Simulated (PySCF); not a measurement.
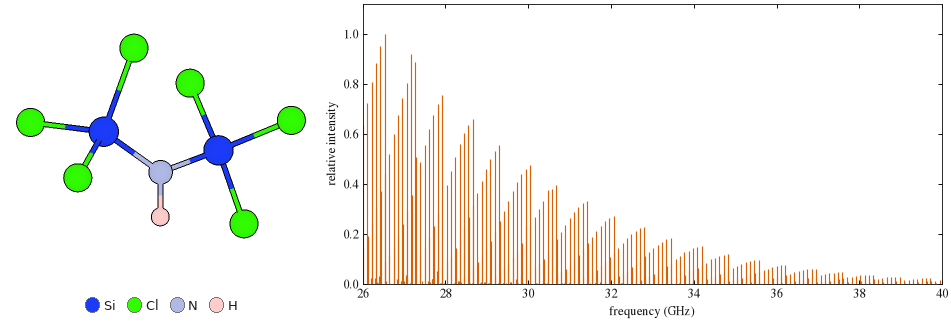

Si₂NHCl₆. Simulated rotational absorption lines between 26 and 40 GHz at 3 K: rigid rotor with the equilibrium constants and dipole of one optimised conformer (PBE0-D3(BJ)/def2-SVP, PySCF 2.14.0), commonest isotopes; no centrifugal distortion, hyperfine structure, internal rotation or nuclear-spin weights; lines within 1 MHz of each other are summed.

Q: What are the rotational constants, and what kind of rotor is it?

A: Rotational constants A, B, C = 0.6912, 0.3220, 0.3167 GHz; Ray's κ = −0.97, a near-prolate asymmetric top.

Q: Which dipole components drive the lines?

A:
|μa|, |μb|, |μc| = 0.00, 0.03, 1.40 D; c-type lines carry 100 % of the intensity in this range.

Caveats: coarse grid, loose stop and no frequency check, small forces are noise and the end may be a saddle.

Cost: the PBE0-D3(BJ)/def2-SVP geometry optimisation behind this (10 atoms in its input) took 5.7 min of wall time on one thread of Intel Xeon at 2.7 GHz, with a peak memory of 0.86 GiB. The host was shared with other jobs.
